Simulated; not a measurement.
# Run report: ThCo₅, geometry relaxation (part 2 of 2)

ThCo₅ (P6/mmm, 6 atoms in the cell); DFT PBEsol, scalar-relativistic, plane waves, PAW, spin-polarised; cutoff 420 eV, 4×4×6 k-mesh, Gaussian smearing of 0.05 eV, collinear spins. It belongs to a series of runs on one base structure; here: volume 14.302 Å³/atom.

Geometry of the input (Å; fractional positions):
```
4.9717  -0.0000  0.0000
-2.4859  4.3056  0.0000
0.0000  0.0000  4.0086
Th 0.0000  0.0000  0.0000
Co 0.3333  0.6667  0.0000
Co 0.6667  0.3333  0.0000
Co 0.5000  0.0000  0.5000
Co 0.5000  0.5000  0.5000
Co 0.0000  0.5000  0.5000
```

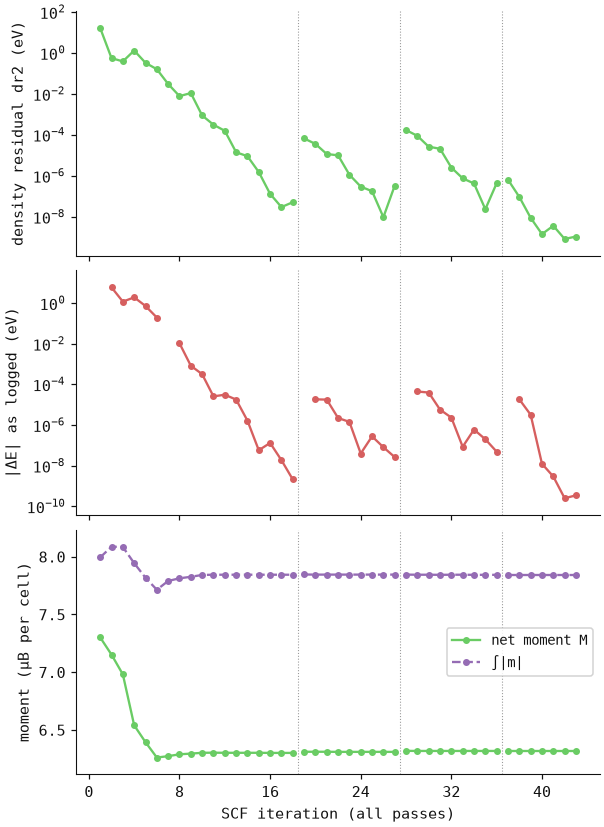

Fig. 1: Convergence of the self-consistent field: density residual dr2, size of the energy change and magnetic moment against the SCF iteration. The dotted lines part the SCF passes of the relaxation: geometry steps, rejected trials and re-solves on a re-selected basis. The passes take 18, 9, 9 and 7 iterations. The net moment goes from 7.3 to 6.3 μB per cell.

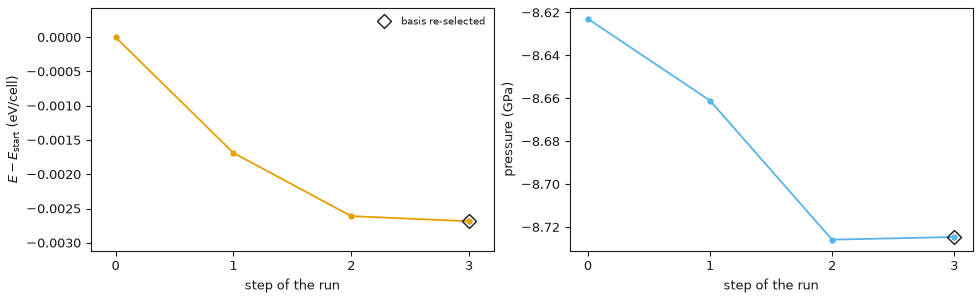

Fig. 2: Progress of the relaxation, step by step (the first geometry is step 0 here and step 1 in the log).

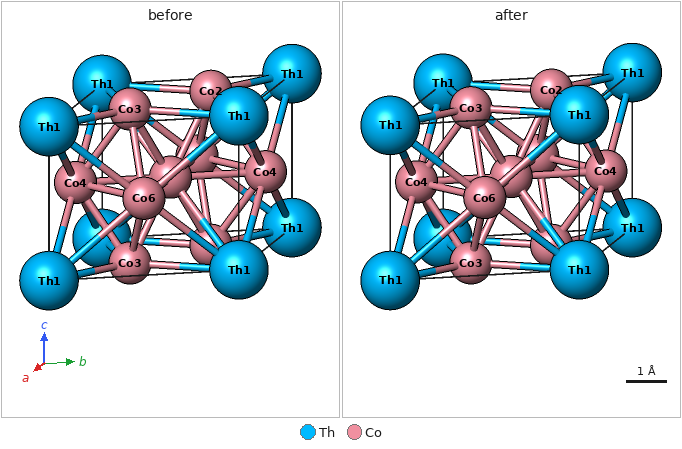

Fig. 3: Before (left) and after (right) the relaxation, at one scale (ball-and-stick view of the cell of the calculation, seen slightly off an axis). The energy falls by 2.6 meV per cell of the calculation in 2 geometry steps. All forces vanish by symmetry, so only the cell relaxes. Pressure: −8.62 GPa at the start and −8.72 GPa at the end. The atoms keep their places relative to the cell (all moves are under 0.005 Å). The drawn cell changes at constant volume: a = b 4.972 → 4.953 Å (−0.4 %), c 4.009 → 4.038 Å (+0.7 %). Distances before and after: Th1–Co2 2.870 → 2.860 Å, Co4–Co5 2.486 → 2.477 Å, Co2–Co4 2.465 → 2.474 Å. The space group stays P6/mmm (No. 191). A last SCF at the same geometry on a re-selected plane-wave basis shifts the energy by −0.1 meV per cell of the calculation. (Atoms are counted from 1 in the order of the input.)

```
basis re-selected at this cell: Δ(F+E_penalty+E_count) = -7.570e-5 eV, ΔP = +0.001 GPa vs the last step (what re-selecting the basis moved, of the pressure what is left beyond the Pulay correction that the steps carried, after the strain that the cell walked since its last selection, with what the two solves' SCF thresholds leave and, on support functions, any second-order correction that the steps lacked; it is no measure of the basis error at this ecutwfc). This SCF's stress stands 3.60e-2 GPa from its target on what of the cell is left free (relax.cell.stress_tol is 4.00e-1 GPa) and its largest allowed force component is 4.78e-17 eV/Å (relax.f_tol is 4.00e-2 eV/Å): within both
SCF converged after 7 iterations
Magnetization: 6.3168 μB (51.6584 up, 45.3416 down)
Absolute magnetization: 7.8431 μB (∫|ρ↑−ρ↓|, with the PAW one-centre terms)
Spin contamination: 0.2702 ħ² per cell (⟨S²⟩ above its minimum at these occupations)
Per-site moments (μB) at R_I (Å): [(-0.19920107997367537, 1.179693714077121), (1.313970229116921, 1.0205976343142313), (1.313970229116921, 1.0205976343142313), (1.477786316090127, 1.0205976343142313), (1.4777863160901237, 1.0205976343142318), (1.4777863160901235, 1.0205976343142313)]
Free energy (F): -38521.738676 eV
Harris-Foulkes:  -38521.738676 eV  (|F-HF|=1.01e-9)
Internal energy: -38521.727910 eV  (E = F + TS)
E sigma→0 (E₀):  -38521.733293 eV
Entropy (-TS):   -0.010767 eV (-1.794 meV/atom)
Fermi energy:    17.351408 eV
--- Per-component energies (eV) ---
  E_band       = -1290.334653
  E_kinetic    = 2499.638974
  E_local      = -17587.169299  (includes V_loc(G=0)·N_el)
  E_nonlocal   = 2439.587440
  E_hartree    = 7523.371048
  E_xc         = -1174.877775
  E_vxc        = -1200.508429  (∫ρ·V_xc dr)
  E_paw        = -19289.513695  (= ΣΔE_a)
  E_vpaw       = -2488.621093  (= ΣTr[D̂ρ^β])
  E_aug_tail   = 0.000282  (compensation charges beyond the density's cutoff)
  E_ewald      = -12933.844309
  E_core_change = 1.079425  (= ΣΔE_core)
  E_smearing   = -0.010767  (= −TS)
  E_closure    = -0.000000  (closes the sum)
  Σ components = -38521.738676   (vs F -38521.738676, Δ=0.00e0)
--- Forces (eV/Å), atoms counted from 1 ---
  atom   1  Th     0.00000000    -0.00000000     0.00000000
  atom   2  Co    -0.00000000    -0.00000000     0.00000000
  atom   3  Co     0.00000000     0.00000000    -0.00000000
  atom   4  Co    -0.00000000     0.00000000     0.00000000
  atom   5  Co    -0.00000000     0.00000000     0.00000000
  atom   6  Co    -0.00000000     0.00000000     0.00000000
  max |Σ_I F_I| component: 1.85e-17 eV/Å
--- Stress (GPa, compression-positive) ---
       -8.706612      -0.000000       0.000000
       -0.000000      -8.706612      -0.000000
        0.000000      -0.000000      -8.760687
  P = ⅓ Tr σ = -8.7246 GPa (-87.246 kbar)
--- Band table (eV; the first three rows and the last of 32) ---
  k-point 0 ↑: bands = ["-78.1635", "-78.1319", "-78.1319", "-77.9439", "-77.9425", "-41.7894", "-41.6649", "-41.6174", "-41.6174", "-41.5258", "-41.4955", "-41.4955", "-41.4594", "-41.4594", "-41.4028", "-41.3865", "-41.2866", "-41.2866", "-41.2557", "-41.2557", "-21.2749", "0.5726", "0.5726", "0.9332", "9.5429", "12.5799", "13.4388", "13.4392", "13.4392", "13.5776", "13.5776", "13.7957", "14.0440", "14.0440", "14.4472", "14.7688", "14.7688", "15.4824", "15.5720", "15.5720", "15.6818", "15.6818", "15.8598", "15.8598", "15.8928", "16.1638", "16.1638", "16.9830", "16.9830", "17.0267", "17.4283", "18.3012", "18.3625", "18.3625", "19.1242", "19.1644", "19.1644", "20.4977", "20.5713", "20.5713", "21.6396", "21.8150", "22.0422"]
  k-point 1 ↑: bands = ["-78.1629", "-78.1319", "-78.1319", "-77.9446", "-77.9425", "-41.8010", "-41.6465", "-41.6161", "-41.6161", "-41.5140", "-41.5030", "-41.5030", "-41.4594", "-41.4594", "-41.4054", "-41.4028", "-41.2791", "-41.2791", "-41.2571", "-41.2571", "-21.2704", "0.5822", "0.5822", "0.7864", "9.8856", "12.6246", "13.3220", "13.3813", "13.3813", "13.7040", "13.7099", "13.7099", "14.1239", "14.1239", "14.8947", "14.8947", "15.1097", "15.3714", "15.4003", "15.4003", "15.8622", "15.8622", "15.8701", "15.9140", "15.9140", "16.1842", "16.1842", "16.6764", "16.6764", "17.0267", "17.2538", "17.4933", "18.1730", "18.1730", "18.7916", "18.7916", "19.4772", "20.5396", "20.5456", "20.5456", "21.1358", "21.1358", "21.3829"]
  k-point 2 ↑: bands = ["-78.1616", "-78.1319", "-78.1319", "-77.9459", "-77.9425", "-41.8218", "-41.6133", "-41.6133", "-41.5961", "-41.5167", "-41.5167", "-41.4928", "-41.4593", "-41.4593", "-41.4568", "-41.4028", "-41.2652", "-41.2652", "-41.2599", "-41.2599", "-21.2615", "0.5121", "0.6015", "0.6015", "10.7882", "12.5920", "12.8845", "13.2763", "13.2763", "14.1016", "14.1016", "14.1957", "14.3430", "14.3430", "15.0333", "15.0333", "15.1017", "15.2059", "15.2059", "15.6826", "15.8257", "15.9016", "15.9016", "15.9487", "15.9576", "15.9576", "16.2273", "16.2273", "16.3722", "16.3722", "17.0269", "17.6383", "17.6383", "17.7645", "18.1736", "18.1736", "20.0003", "20.4945", "20.4945", "20.6225", "20.6316", "20.8924", "20.8924"]
  k-point 15 ↓: bands = ["-76.3918", "-76.3861", "-76.3847", "-76.3817", "-76.3716", "-40.0113", "-39.9475", "-39.9116", "-39.8954", "-39.8772", "-39.8247", "-39.8168", "-39.7967", "-39.7955", "-39.7878", "-39.7721", "-39.7541", "-39.7496", "-39.7394", "-39.7376", "-21.3680", "0.2521", "0.3493", "0.4104", "12.4636", "13.2626", "13.4394", "13.6517", "14.4442", "14.5802", "15.0689", "15.2835", "15.3999", "15.4843", "15.7109", "15.7495", "15.8518", "16.0481", "16.1867", "16.3987", "16.5472", "16.6736", "16.9948", "17.0436", "17.2465", "17.4173", "17.5206", "17.5865", "17.6598", "18.1496", "18.2727", "18.2874", "18.7785", "18.9800", "19.7105", "19.9154", "20.3370", "20.3784", "20.6204", "20.7509", "20.7604", "21.2484", "21.7584"]
--- Relaxed structure (3 steps of the walk, 3 accepted, 1 SCFs on fresh bases) ---
  F+E_penalty+E_count = -38521.73867648 eV   max|allowed force component| = 4.780e-17 eV/Å   (the final SCF, on the basis selected at the relaxed cell)
  cell:  # Å, volume = 85.8093 Å³
    - [4.953428970063531, -1.0733872763754026e-10, 0.0]
    - [-2.476714484938807, 4.289795323970474, 0.0]
    - [0.0, 0.0, 4.038238433023807]
  atoms:
    - { symbol: Th, position: [-5.592185109404291e-35, -2.3607754122922715e-35, 0.0] }
    - { symbol: Co, position: [0.33333333333333337, 0.6666666666666667, 0.0] }
    - { symbol: Co, position: [0.6666666666666669, 0.3333333333333333, 0.0] }
    - { symbol: Co, position: [0.5000000000000001, 0.0, 0.5000000000000001] }
    - { symbol: Co, position: [0.5, 0.5, 0.5000000000000001] }
    - { symbol: Co, position: [-2.7755575615628914e-17, 0.49999999999999994, 0.5000000000000001] }
--- Löwdin populations: 6 sites ---
  site symbol       q [e]    m [muB]
     0     Th     12.6332    -0.5910
     1     Co     16.6698     1.3243
     2     Co     16.6698     1.3243
     3     Co     16.6972     1.4875
     4     Co     16.6972     1.4875
     5     Co     16.6972     1.4875
  spilling = 0.009645 (of n_electrons = 97.000000)
```

File populations.tsv:
```
# site	symbol	l	j	q_up	q_dn
# orbitals = lowdin
# n_electrons = 97.000000
# spilling = 0.009645
# projection_atom_Th: [Xe 4f14 5d10] 5f0 6s2 6p6 6d2 7s2
0	Th	0_6S	-	0.973975	0.973617
0	Th	0_7S	-	0.416137	0.437126
0	Th	1_6P	-	2.974198	2.971999
0	Th	2_6D	-	1.378924	1.826219
0	Th	3_5F	-	0.277854	0.403120
1	Co	0_3S	-	0.988649	0.989083
1	Co	0_4S	-	0.411180	0.415598
1	Co	1_3P	-	2.995918	2.996209
1	Co	2_3D	-	4.601336	3.271873
2	Co	0_3S	-	0.988649	0.989083
2	Co	0_4S	-	0.411180	0.415598
2	Co	1_3P	-	2.995918	2.996209
2	Co	2_3D	-	4.601336	3.271873
3	Co	0_3S	-	0.991715	0.992086
3	Co	0_4S	-	0.439662	0.449483
3	Co	1_3P	-	2.997736	2.997877
3	Co	2_3D	-	4.663241	3.165376
4	Co	0_3S	-	0.991715	0.992086
4	Co	0_4S	-	0.439662	0.449483
4	Co	1_3P	-	2.997736	2.997877
4	Co	2_3D	-	4.663241	3.165376
5	Co	0_3S	-	0.991715	0.992086
5	Co	0_4S	-	0.439662	0.449483
5	Co	1_3P	-	2.997736	2.997877
5	Co	2_3D	-	4.663241	3.165376
```

Trajectory as extended XYZ (Å, eV, eV/Å), 4 frames, from step=1 to step=4:
```
6
Lattice="4.9717 0.0000 0.0000 -2.4859 4.3056 0.0000 0.0000 0.0000 4.0086" Properties=species:S:1:pos:R:3:forces:R:3 step=1 energy=-38521.73599 pressure_GPa=-8.62
Th    0.0000    0.0000    0.0000    0.0000   0.0000   0.0000
Co    0.0000    2.8704    0.0000    0.0000   0.0000   0.0000
Co    2.4859    1.4352    0.0000    0.0000   0.0000   0.0000
Co    2.4859    0.0000    2.0043    0.0000   0.0000   0.0000
Co    1.2429    2.1528    2.0043    0.0000   0.0000   0.0000
Co   -1.2429    2.1528    2.0043    0.0000   0.0000   0.0000
6
Lattice="4.9646 0.0000 0.0000 -2.4823 4.2994 0.0000 0.0000 0.0000 4.0201" Properties=species:S:1:pos:R:3:forces:R:3 step=2 energy=-38521.73768 pressure_GPa=-8.66
Th    0.0000    0.0000    0.0000    0.0000   0.0000   0.0000
Co    0.0000    2.8663    0.0000    0.0000   0.0000   0.0000
Co    2.4823    1.4331    0.0000    0.0000   0.0000   0.0000
Co    2.4823    0.0000    2.0101    0.0000   0.0000   0.0000
Co    1.2411    2.1497    2.0101    0.0000   0.0000   0.0000
Co   -1.2411    2.1497    2.0101    0.0000   0.0000   0.0000
6
Lattice="4.9534 0.0000 0.0000 -2.4767 4.2898 0.0000 0.0000 0.0000 4.0382" Properties=species:S:1:pos:R:3:forces:R:3 step=3 energy=-38521.73860 pressure_GPa=-8.73
Th    0.0000    0.0000    0.0000    0.0000   0.0000   0.0000
Co    0.0000    2.8599    0.0000    0.0000   0.0000   0.0000
Co    2.4767    1.4299    0.0000    0.0000   0.0000   0.0000
Co    2.4767    0.0000    2.0191    0.0000   0.0000   0.0000
Co    1.2384    2.1449    2.0191    0.0000   0.0000   0.0000
Co   -1.2384    2.1449    2.0191    0.0000   0.0000   0.0000
6
Lattice="4.9534 0.0000 0.0000 -2.4767 4.2898 0.0000 0.0000 0.0000 4.0382" Properties=species:S:1:pos:R:3:forces:R:3 step=4 energy=-38521.73868 pressure_GPa=-8.72
Th    0.0000    0.0000    0.0000    0.0000   0.0000   0.0000
Co    0.0000    2.8599    0.0000    0.0000   0.0000   0.0000
Co    2.4767    1.4299    0.0000    0.0000   0.0000   0.0000
Co    2.4767    0.0000    2.0191    0.0000   0.0000   0.0000
Co    1.2384    2.1449    2.0191    0.0000   0.0000   0.0000
Co   -1.2384    2.1449    2.0191    0.0000   0.0000   0.0000
```

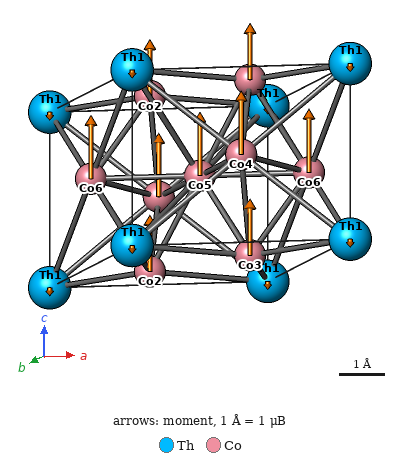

Fig. 4: Magnetic moments of the sites as orange arrows (ball-and-stick view of the cell of the calculation, seen at an oblique angle; atoms are numbered from 1 in the order of the input); small moments hardly show. The run is collinear, so the axis drawn is arbitrary. Site moments: Co4, Co5, Co6 (1.48 μB); Co2, Co3 (1.31 μB); Th1 (−0.20 μB). They are counted near the atoms and needn't add up to the moment of the cell.

Summary:

| quantity | value |
| --- | --- |
| outcome | converged |
| space group (tolerance 0.01 Å) | P6/mmm (191) |
| electrons treated | 97 |
| free energy | −38521.7387 eV |
| Fermi energy | 17.351 eV |
| gap on the k-point mesh | none (metallic) |
| net moment of the cell | 6.32 μB |
| integrated absolute moment | 7.84 μB |
| pressure | −8.72 GPa |
| final volume | 85.81 Å³ |
| largest force (length of the vector) at the end | under 0.001 eV/Å |
| final cell | a = 4.953 Å, b = 4.953 Å, c = 4.038 Å, α = 90.00°, β = 90.00°, γ = 120.00° |
| wall time | 17 s (CPU time 62 s) |
| peak memory | 0.57 GiB |

Spin–orbit coupling is left out, which matters for Th. The cell is under a tension of 8.7 GPa at this level, so it is not at its volume of zero pressure.

Hardware used: 4 threads of Arm Neoverse V2. The host was shared, and the program was a development build.
